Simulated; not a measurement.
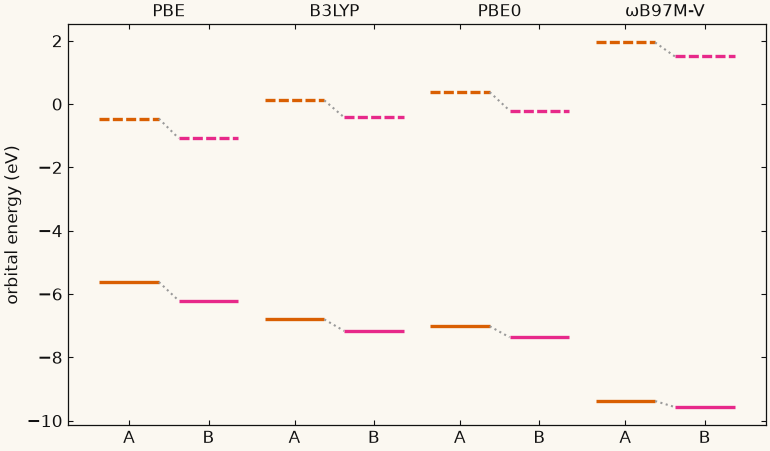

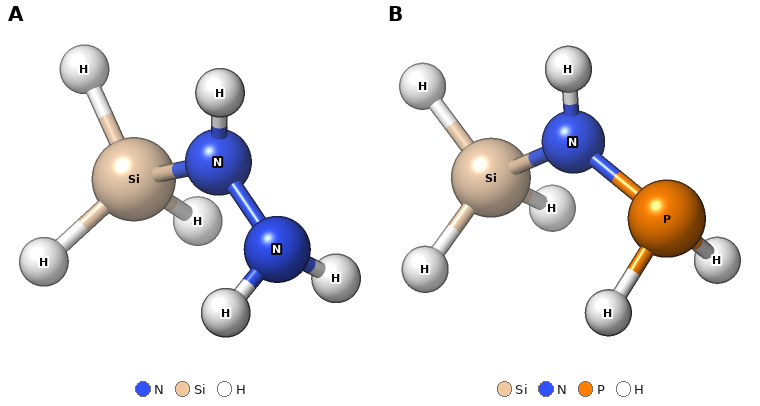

One change: A, SiN₂H₆ (SMILES NN[SiH3]), becomes B, SiPNH₆ (SMILES [SiH3]NP). NH₂ on N is replaced by PH₂. HOMO (solid) and LUMO (dashed) computed in def2-TZVPP at PBE0-D4/def2-TZVP geometries, both minima by their frequencies, gas phase. Empty levels above zero depend strongly on the basis.

Q: What does the change do to HOMO and LUMO?

A: PBE: the HOMO falls by 0.59 eV, the LUMO falls by 0.62 eV, and the separation goes from 5.16 to 5.13 eV. B3LYP: the HOMO falls by 0.37 eV, the LUMO falls by 0.54 eV, and the separation goes from 6.92 to 6.75 eV. PBE0: the HOMO falls by 0.35 eV, the LUMO falls by 0.58 eV, and the separation goes from 7.40 to 7.16 eV. ωB97M-V: the HOMO falls by 0.19 eV, the LUMO falls by 0.44 eV, and the separation goes from 11.33 to 11.07 eV.

Q: Do the functionals agree on the effect?

A: They agree on the direction for both levels; the HOMO shift lies between −0.59 and −0.19 eV and the LUMO shift between −0.62 and −0.44 eV, while the separations themselves differ by up to 6.2 eV between functionals.
